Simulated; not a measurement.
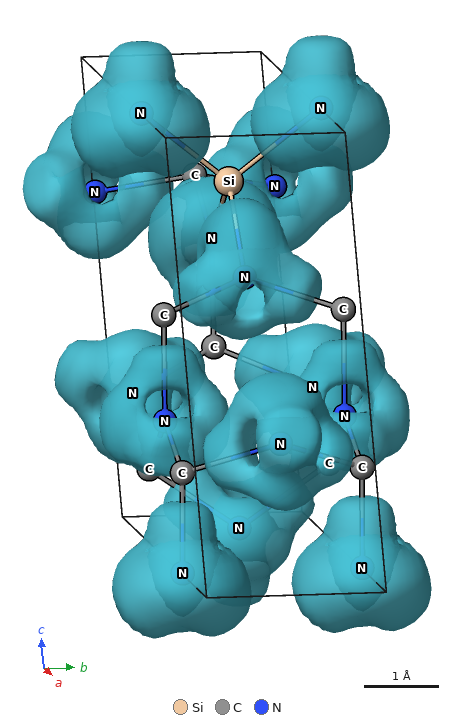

SiC$_{5}$N$_{8}$. Isosurface of the ELF at 0.7 (cyan), seen slightly off an axis. Only the valence region is drawn (cores and ρ < 0.01 e/Å³ removed). Sticks mark near contacts.

Space group Pm; a cell that goes back to a database of computed crystals (as listed there, or changed since), not necessarily the ambient phase; started from the beta-nitride host prototype, which need not be the ambient phase; not relaxed (largest force 0.3 eV/Å); computed pressure about −5 GPa in this cell.

These are results of DFT, HSE06, plane waves, PAW, not measurements.

Question: Where are the electrons localised?

Answer: The surface consists of eight regions on N in which the atom's valence shell and bonds are merged, counted in one cell of 14 atoms. Any copies at cell faces, edges or corners count once. Profiles from the grid: C–N (1.39 Å): the ELF peaks at about 0.90 between the atoms (a covalent bond). Si–N (1.62 Å): the ELF peaks at about 0.90 between the atoms.

The HSE06 single point behind this (14 atoms in its input) took 85 s on one NVIDIA H100 GPU, with 2 threads of AMD EPYC 7R13 (Zen 3). The machine was shared with other jobs. The program was a development build.
